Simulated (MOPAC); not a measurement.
Geometry relaxation of C3H9BrSn (charge +1) (part 1 of 4)

- system: C3H9BrSn, charge +1, multiplicity 2
- method: PM6, unrestricted (MOPAC 23.2.5)

The geometry was optimised with PM6.

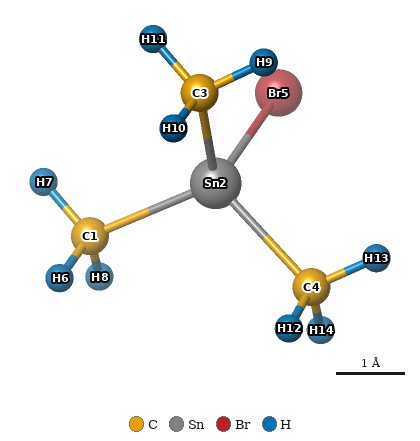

Fig. 1: The structure as given in the input (ball-and-stick view, seen at a tilt; atoms are numbered from 1 in the order of the input). Sticks mark near contacts.

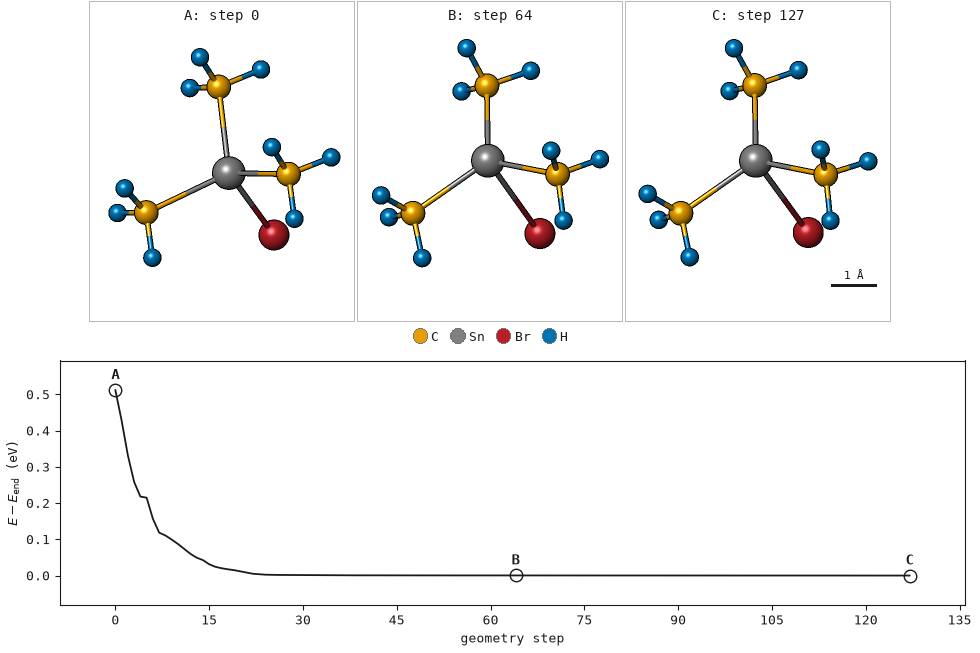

Fig. 2: Frames of the relaxation (ball-and-stick view, seen at a tilt) above the curves, on which the letters mark them (steps are counted from 0).

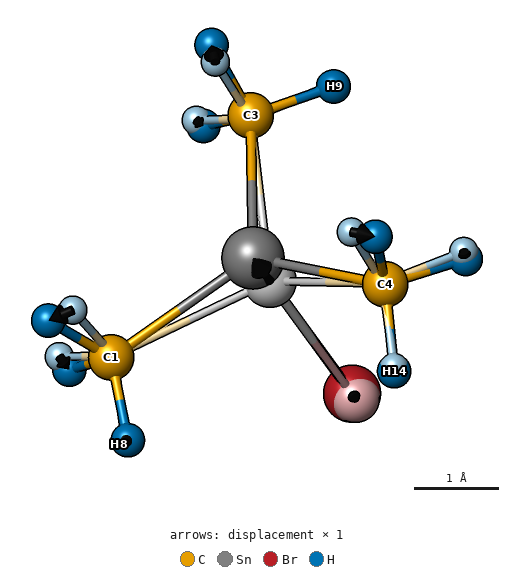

Fig. 3: Start (faint) and end (solid) with the displacements as black arrows, at true length (ball-and-stick view, seen at a tilt). The two geometries are laid on each other by the best rigid fit. After 127 geometry steps the energy has fallen by 0.512 eV. The largest force component goes from 1.9 to 0.00075 eV/Å. The largest move after the best rigid fit is that of Sn2, 0.50 Å. By element the largest moves are Sn 0.50 Å, H 0.34 Å, Br 0.13 Å, C 0.04 Å. Among the contacts that change: Sn2–Br5 2.492 → 3.028 Å, Sn2–C4 2.136 → 2.085 Å, C1–Sn2 2.136 → 2.086 Å, C1–H6 1.085 → 1.097 Å. Among the angles that change: C3–Sn2–Br5 106.6° → 91.2°, C1–Sn2–Br5 106.6° → 93.5°, C4–Sn2–Br5 106.5° → 95.1°. (Atoms are counted from 1 in the order of the input.)

The input that produced these results follows, with the program's output.

Input (mol.mop):
```
CYCLES=300 UHF GNORM=0.05 DISP DOUBLET CHARGE=1 PM6 AUX(PRECISION=9) THREADS=1
C3H9BrSn charge 1

C     -1.822759 +1     0.942427 +1     0.185943 +1
Sn     0.167136 +1     0.274117 +1    -0.207968 +1
C      1.322286 +1     0.080465 +1     1.577962 +1
C      0.203420 +1    -1.504336 +1    -1.390007 +1
Br     1.257395 +1     2.053715 +1    -1.569887 +1
H     -2.368360 +1     0.196619 +1     0.754940 +1
H     -1.810243 +1     1.868397 +1     0.753828 +1
H     -2.355953 +1     1.125468 +1    -0.742726 +1
H      2.351859 +1    -0.173788 +1     1.342290 +1
H      0.912045 +1    -0.698061 +1     2.213009 +1
H      1.326013 +1     1.013335 +1     2.134581 +1
H     -0.240685 +1    -2.331422 +1    -0.845630 +1
H      1.224232 +1    -1.770843 +1    -1.649156 +1
H     -0.350917 +1    -1.361792 +1    -2.313307 +1
```

Run as:
```bash
mopac mol.mop
```

What the program printed:
```
MOPAC v23.2.5
PM6 CALCULATION RESULTS

 *  PM6        - The PM6 Hamiltonian to be used
 *  DOUBLET    - SPIN STATE DEFINED AS A DOUBLET
 *  UHF        - UNRESTRICTED HARTREE-FOCK CALCULATION
 *
 *
 *
 *                 CHARGE ON SYSTEM = +1
 *
 *
 *
 *  THREADS=1  - MULTI-THREADING NOT USED
 *  CYCLES=    - DO A MAXIMUM OF 300 STEPS
 *  GNORM      - EXIT WHEN GRADIENT NORM DROPS BELOW 0.050
 *  AUX        - OUTPUT AUXILIARY INFORMATION
 *  DISP       - PRINT DISPERSION AND HYDROGEN BOND ENERGIES
CYCLES=300 UHF GNORM=0.05 DISP DOUBLET CHARGE=1 PM6 AUX(PRECISION=9) THREADS=1
 C3H9BrSn charge 1

   ATOM   CHEMICAL          X               Y               Z
  NUMBER   SYMBOL      (ANGSTROMS)     (ANGSTROMS)     (ANGSTROMS)

     1       C         -1.82275900  *   0.94242700  *   0.18594300  *
     2      Sn          0.16713600  *   0.27411700  *  -0.20796800  *
     3       C          1.32228600  *   0.08046500  *   1.57796200  *
     4       C          0.20342000  *  -1.50433600  *  -1.39000700  *
     5      Br          1.25739500  *   2.05371500  *  -1.56988700  *
     6       H         -2.36836000  *   0.19661900  *   0.75494000  *
     7       H         -1.81024300  *   1.86839700  *   0.75382800  *
     8       H         -2.35595300  *   1.12546800  *  -0.74272600  *
     9       H          2.35185900  *  -0.17378800  *   1.34229000  *
    10       H          0.91204500  *  -0.69806100  *   2.21300900  *
    11       H          1.32601300  *   1.01333500  *   2.13458100  *
    12       H         -0.24068500  *  -2.33142200  *  -0.84563000  *
    13       H          1.22423200  *  -1.77084300  *  -1.64915600  *
    14       H         -0.35091700  *  -1.36179200  *  -2.31330700  *

          CARTESIAN COORDINATES

    NO.       ATOM           X           Y           Z

     1         C         -1.8228      0.9424      0.1859
     2        Sn          0.1671      0.2741     -0.2080
     3         C          1.3223      0.0805      1.5780
     4         C          0.2034     -1.5043     -1.3900
     5        Br          1.2574      2.0537     -1.5699
     6         H         -2.3684      0.1966      0.7549
     7         H         -1.8102      1.8684      0.7538
     8         H         -2.3560      1.1255     -0.7427
     9         H          2.3519     -0.1738      1.3423
    10         H          0.9120     -0.6981      2.2130
    11         H          1.3260      1.0133      2.1346
    12         H         -0.2407     -2.3314     -0.8456
    13         H          1.2242     -1.7708     -1.6492
    14         H         -0.3509     -1.3618     -2.3133

           Empirical Formula: C3 H9 Sn Br  =    14 atoms

      MOLECULAR POINT GROUP   :   C3v

 DOUBLET STATE CALCULATION

          UHF CALCULATION, NO. OF ALPHA ELECTRONS =   16
                           NO. OF BETA  ELECTRONS =   15

          Geometry optimization using EF

          DIAGONAL MATRIX USED AS START HESSIAN

 CYCLE:     1 TIME:   0.004 TIME LEFT:  2.00D  GRAD.:    74.167 HEAT:  197.3693
 CYCLE:     2 TIME:   0.004 TIME LEFT:  2.00D  GRAD.:   111.385 HEAT:  195.4285
 CYCLE:     3 TIME:   0.004 TIME LEFT:  2.00D  GRAD.:    95.884 HEAT:  193.2163
 CYCLE:     4 TIME:   0.004 TIME LEFT:  2.00D  GRAD.:    75.717 HEAT:  191.5264
 CYCLE:     5 TIME:   0.004 TIME LEFT:  2.00D  GRAD.:    66.934 HEAT:  190.5932
 CYCLE:     6 TIME:   0.004 TIME LEFT:  2.00D  GRAD.:    71.870 HEAT:  190.5239
 CYCLE:     7 TIME:   0.000 TIME LEFT:  2.00D  GRAD.:    45.682 HEAT:  189.1801
 CYCLE:     8 TIME:   0.008 TIME LEFT:  2.00D  GRAD.:    21.120 HEAT:  188.2996
 CYCLE:     9 TIME:   0.000 TIME LEFT:  2.00D  GRAD.:    20.523 HEAT:  188.1156
 CYCLE:    10 TIME:   0.004 TIME LEFT:  2.00D  GRAD.:    13.283 HEAT:  187.8588
[... 108 lines of further cycles ...]
 CYCLE:   119 TIME:   0.004 TIME LEFT:  2.00D  GRAD.:     0.265 HEAT:  185.5658
 CYCLE:   120 TIME:   0.004 TIME LEFT:  2.00D  GRAD.:     0.183 HEAT:  185.5657
 CYCLE:   121 TIME:   0.000 TIME LEFT:  2.00D  GRAD.:     0.155 HEAT:  185.5656
 CYCLE:   122 TIME:   0.004 TIME LEFT:  2.00D  GRAD.:     0.142 HEAT:  185.5656
 CYCLE:   123 TIME:   0.004 TIME LEFT:  2.00D  GRAD.:     0.084 HEAT:  185.5655
 CYCLE:   124 TIME:   0.004 TIME LEFT:  2.00D  GRAD.:     0.392 HEAT:  185.5659
 CYCLE:   125 TIME:   0.000 TIME LEFT:  2.00D  GRAD.:     0.074 HEAT:  185.5654
 CYCLE:   126 TIME:   0.004 TIME LEFT:  2.00D  GRAD.:     0.073 HEAT:  185.5654
 CYCLE:   127 TIME:   0.004 TIME LEFT:  2.00D  GRAD.:     0.056 HEAT:  185.5654
 CYCLE:   128 TIME:   0.000 TIME LEFT:  2.00D  GRAD.:     0.041 HEAT:  185.5653

     GRADIENT =  0.04056 IS LESS THAN CUTOFF =  0.05000

 -------------------------------------------------------------------------------
 CYCLES=300 UHF GNORM=0.05 DISP DOUBLET CHARGE=1 PM6 AUX(PRECISION=9) THREADS=1
 C3H9BrSn charge 1

     GEOMETRY OPTIMISED USING EIGENVECTOR FOLLOWING (EF).
     SCF FIELD WAS ACHIEVED

                              PM6 CALCULATION

          FINAL HEAT OF FORMATION =        185.56531 KCAL/MOL =     776.40525 KJ/MOL

          TOTAL ENERGY            =     -18078.01525 KCAL/MOL = ELECTRONIC ENERGY + CORE-CORE REPULSION
          ENERGY OF ATOMS         =      18263.58056 KCAL/MOL
                              SUM =        185.56531 KCAL/MOL
          DISPERSION ENERGY       =          0.00000 KCAL/MOL
                              SUM =        185.56531 KCAL/MOL = FINAL HEAT OF FORMATION

          TOTAL ENERGY            =       -783.93694 EV
          ELECTRONIC ENERGY       =      -2832.36257 EV
          CORE-CORE REPULSION     =       2048.42563 EV
          COSMO AREA              =        164.44 SQUARE ANGSTROMS
          COSMO VOLUME            =        166.25 CUBIC ANGSTROMS

          GRADIENT NORM           =          0.04056          =       0.01084 PER ATOM
          IONIZATION POTENTIAL    =         15.517978 EV
          ALPHA SOMO LUMO (EV)    =        -15.703 -4.480
          BETA  SOMO LUMO (EV)    =        -15.518 -7.804
          NO. OF ALPHA ELECTRONS  =         16
          NO. OF BETA  ELECTRONS  =         15
          MOLECULAR WEIGHT        =        243.6981         POINT GROUP:  C1

          MOLECULAR DIMENSIONS (Angstroms)

            Atom       Atom       Distance
            H     9    H     8     5.31559
           Br     5    H    12     4.88589
            H    13    H     6     4.10794

          SCF CALCULATIONS        =        139

          WALL-CLOCK TIME         =      0.406 SECONDS
          COMPUTATION TIME        =      0.390 SECONDS

   ATOM   CHEMICAL          X               Y               Z
  NUMBER   SYMBOL      (ANGSTROMS)     (ANGSTROMS)     (ANGSTROMS)

     1       C         -1.81413603  *   1.02416335  *   0.11852778  *
     2      Sn         -0.00460438  *  -0.00427770  *  -0.01363372  *
     3       C          1.40762892  *   0.18110847  *   1.51128929  *
     4       C          0.24038040  *  -1.47354982  *  -1.47235487  *
     5      Br          1.34029637  *   2.18764557  *  -1.61294437  *
     6       H         -2.50889554  *   0.53878143  *   0.81475176  *
     7       H         -1.70162871  *   2.04909040  *   0.48511681  *
     8       H         -2.34710861  *   1.08789498  *  -0.83418283  *
     9       H          2.41981038  *  -0.09182568  *   1.20057548  *
    10       H          1.17501102  *  -0.47311014  *   2.36072784  *
    11       H          1.46405873  *   1.19065328  *   1.92846084  *
    12       H         -0.09731665  *  -2.45676162  *  -1.12331371  *
    13       H          1.28287916  *  -1.61040940  *  -1.77562304  *
    14       H         -0.32524683  *  -1.27369803  *  -2.38701611  *

                             CARTESIAN COORDINATES

   1    C       -1.814136026     1.024163349     0.118527778
   2   Sn       -0.004604375    -0.004277701    -0.013633722
   3    C        1.407628924     0.181108468     1.511289292
   4    C        0.240380396    -1.473549819    -1.472354870
   5   Br        1.340296370     2.187645570    -1.612944372
   6    H       -2.508895537     0.538781426     0.814751764
   7    H       -1.701628712     2.049090402     0.485116808
   8    H       -2.347108608     1.087894978    -0.834182834
   9    H        2.419810378    -0.091825680     1.200575483
  10    H        1.175011015    -0.473110137     2.360727838
  11    H        1.464058727     1.190653277     1.928460841
  12    H       -0.097316654    -2.456761624    -1.123313706
  13    H        1.282879159    -1.610409404    -1.775623041
  14    H       -0.325246830    -1.273698035    -2.387016110

           Empirical Formula: C3 H9 Sn Br  =    14 atoms

      MOLECULAR POINT GROUP   :   C1

          ALPHA EIGENVALUES
 -32.07942 -28.74908 -28.36518 -28.33364 -19.69040 -18.44980 -18.24935 -18.23112
 -17.88127 -17.80211 -17.79045 -17.57139 -16.33695 -16.25006 -15.77494 -15.70285
  -4.47997  -3.88517  -1.14113  -1.12541   1.53851   1.57257   1.60273   1.62560
   1.65348   1.67348   2.88808   2.93671   2.96423 104.80630 105.06591 105.43239
 106.63662 106.70112

           BETA EIGENVALUES
 -28.75567 -28.36186 -28.33371 -27.06772 -19.63882 -18.42132 -18.24676 -18.20696
 -17.80522 -17.80121 -17.78948 -15.88792 -15.85488 -15.78529 -15.51798  -7.80424
  -4.45272  -3.88231  -1.13601  -1.12820   1.53939   1.57258   1.60227   1.62604
   1.65361   1.67340   2.88839   2.93718   2.96411 107.03379 107.06287 108.11906
 108.46330 108.77343

              NET ATOMIC CHARGES AND DIPOLE CONTRIBUTIONS

  ATOM NO.   TYPE          CHARGE      No. of ELECS.   s-Pop       p-Pop       d-Pop
    1          C          -0.863858        4.8639     1.11860     3.74526
    2         Sn           1.545445        2.4546     1.12471     1.32984
    3          C          -0.865979        4.8660     1.11881     3.74717
    4          C          -0.862214        4.8622     1.11843     3.74378
    5         Br           0.113943        6.8861     1.99762     4.88651     0.00193
    6          H           0.217344        0.7827     0.78266
    7          H           0.214618        0.7854     0.78538
    8          H           0.212467        0.7875     0.78753
    9          H           0.212410        0.7876     0.78759
   10          H           0.218006        0.7820     0.78199
   11          H           0.213459        0.7865     0.78654
   12          H           0.216738        0.7833     0.78326
   13          H           0.214437        0.7856     0.78556
   14          H           0.213185        0.7868     0.78682
 DIPOLE           X         Y         Z       TOTAL
 POINT-CHG.    -1.353    -2.190     1.588     3.025
 HYBRID         0.060     0.092    -0.039     0.117
 SUM           -1.293    -2.098     1.549     2.910

          ATOMIC ORBITAL ELECTRON POPULATIONS

     Atom    s        px        py        pz      x^2-y^2     xz        z^2       yz        xy
    1  C   1.11860   1.24053   1.25013   1.25460
    2 Sn   1.12471   0.50439   0.37503   0.45043
    3  C   1.11881   1.24609   1.25416   1.24691
    4  C   1.11843   1.25536   1.24414   1.24429
    5 Br   1.99762   1.32859   1.93126   1.62666   0.00041   0.00053   0.00020   0.00046   0.00033
    6  H   0.78266
    7  H   0.78538
    8  H   0.78753
    9  H   0.78759
   10  H   0.78199
   11  H   0.78654
   12  H   0.78326
   13  H   0.78556
   14  H   0.78682

                    (SZ)    =    0.500000
                    (S**2)  =    0.751354

          ATOMIC ORBITAL SPIN POPULATIONS

    Atom   Total    s     px     py     pz   x^2-y^2  xz     z^2    yz     xy
         Atomic
    1  C  0.0009  0.000  0.000  0.000  0.000
    2 Sn -0.0089 -0.000 -0.002 -0.004 -0.003
    3  C  0.0029  0.001  0.001  0.000  0.002
    4  C -0.0007 -0.000  0.000 -0.001 -0.000
    5 Br  1.0063  0.001  0.649  0.012  0.344 -0.000 -0.000  0.000  0.000  0.000
    6  H -0.0001 -0.000
    7  H -0.0000 -0.000
    8  H -0.0000 -0.000
    9  H -0.0001 -0.000
   10  H  0.0000  0.000
   11  H -0.0001 -0.000
   12  H -0.0001 -0.000
   13  H  0.0000  0.000
   14  H  0.0000  0.000

 *                    *
 * JOB ENDED NORMALLY *
 *                    *

 TOTAL JOB TIME:             0.41 SECONDS

 == MOPAC DONE ==
```

Trajectory as extended XYZ (Å, eV, eV/Å), 57 of the 128 frames kept, from step=0 to step=127:
```
14
Properties=species:S:1:pos:R:3:forces:R:3 step=0 energy=8.55874
C    -1.8228    0.9424    0.1859    0.6092   0.4062  -0.4230
Sn    0.1671    0.2741   -0.2080   -1.1690  -1.9077   1.1718
C     1.3223    0.0805    1.5780    0.2179   0.5630  -0.5695
C     0.2034   -1.5043   -1.3900    0.2747   0.8336  -0.0867
Br    1.2574    2.0537   -1.5699    0.5390   0.8789  -0.6164
H    -2.3684    0.1966    0.7549   -0.0493  -0.1401   0.0860
H    -1.8102    1.8684    0.7538   -0.1429   0.0691   0.1337
H    -2.3560    1.1255   -0.7427   -0.1998  -0.0220  -0.0156
H     2.3519   -0.1738    1.3423    0.1237  -0.1197   0.1124
H     0.9120   -0.6981    2.2130   -0.1141  -0.1384   0.0583
H     1.3260    1.0133    2.1346    0.0051   0.0316   0.2065
H    -0.2407   -2.3314   -0.8456   -0.0665  -0.1074   0.0881
H     1.2242   -1.7708   -1.6492    0.0526  -0.1926  -0.0486
H    -0.3509   -1.3618   -2.3133   -0.0807  -0.1544  -0.0970
14
Properties=species:S:1:pos:R:3:forces:R:3 step=2 energy=8.37865
C    -1.7874    0.9853    0.1837   -0.6670  -1.0130  -1.9557
Sn    0.1040    0.1237   -0.0970   -0.4965   0.8914   0.1966
C     1.3273    0.1213    1.5739    0.2098  -1.0663  -0.5209
C     0.2155   -1.4298   -1.3848   -0.2853  -1.3588  -1.2605
Br    1.3153    2.1742   -1.6795    0.0611   0.1087  -0.0531
H    -2.3656    0.2116    0.7105   -0.2180   0.2369   0.0869
H    -1.8169    1.8743    0.7464   -0.0341   0.7596   0.3665
H    -2.3699    1.1382   -0.8126    0.8511  -0.0370   1.4454
H     2.3609   -0.1878    1.3618   -0.0499   0.2286   0.1156
H     0.9107   -0.6937    2.1828    0.1628   0.0072   0.4464
H     1.3269    1.0042    2.1578    0.0910   0.6852   0.4175
H    -0.2403   -2.3174   -0.8825    0.1344   0.1423  -0.2565
H     1.2257   -1.7824   -1.6760   -0.2810   0.2661   0.0855
H    -0.3555   -1.3651   -2.3651    0.5215   0.1492   0.8862
14
Properties=species:S:1:pos:R:3:forces:R:3 step=5 energy=8.26190
C    -1.7918    0.9766    0.1644   -0.5407  -1.0240  -0.1667
Sn    0.1019    0.1389   -0.0932   -0.2056  -0.1335  -0.1106
C     1.3290    0.1056    1.5947   -0.0483  -1.0016  -0.2110
C     0.2171   -1.4571   -1.4408   -0.3442  -1.0835   1.4425
Br    1.3158    2.1738   -1.6859    0.0583   0.0831  -0.0268
H    -2.3814    0.2132    0.7574    0.1975   0.6243  -0.4098
H    -1.8164    1.8799    0.7314   -0.0059   0.5316   0.2643
H    -2.3605    1.1475   -0.7686    0.2193  -0.0420   0.3247
H     2.3677   -0.1764    1.3813   -0.0980   0.0815   0.0804
H     0.9219   -0.6952    2.2629    0.3025   0.3728  -0.1242
H     1.3337    1.0090    2.1575    0.0534   0.5651   0.3593
H    -0.2436   -2.3562   -0.8715    0.5115   0.8909  -0.8249
H     1.2270   -1.7728   -1.6829    0.0896   0.0364  -0.1495
H    -0.3490   -1.3509   -2.3401   -0.1893   0.0989  -0.4475
```

Hardware used: one thread of Intel Xeon 6975P-C (Granite Rapids). The host was shared with other jobs.
